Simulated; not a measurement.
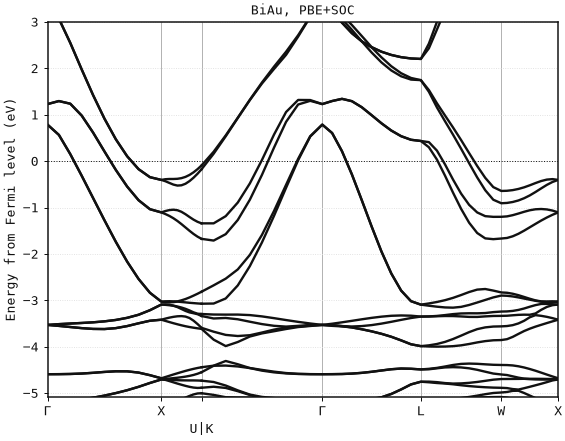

Band structure. Energies are counted from the Fermi level.

Q: Which Bravais lattice do the labels of the path belong to?

A: A face-centred cubic lattice: the path Γ–X–U|K–Γ–L–W–X runs through the special points of its Brillouin zone.

Structure: BiAu, space group F-43m (No. 216), 2 atoms in the cell, zincblende type; a = 4.56 Å, b = 4.56 Å, c = 4.56 Å, α = 60.00°, β = 60.00°, γ = 60.00°.

Level of theory: DFT PBE, spin-orbit coupling, plane waves, PAW, 8×8×8 k mesh, 420 eV cutoff, Gaussian smearing of 0.05 eV.

Q: Metal, semiconductor or insulator?

A: A metal: 6 spinor bands cross the Fermi level along this path (the two partners of a degenerate pair count as two).

The structure was built from a prototype or by substitution, so it need not be a known phase.

Cost: the PBE single point with spin-orbit coupling behind this (2 atoms in its input) took 75 s on 4 threads of AMD EPYC (Zen 3), with a peak memory of 0.75 GiB. The host was shared with other jobs. The program was a development build.
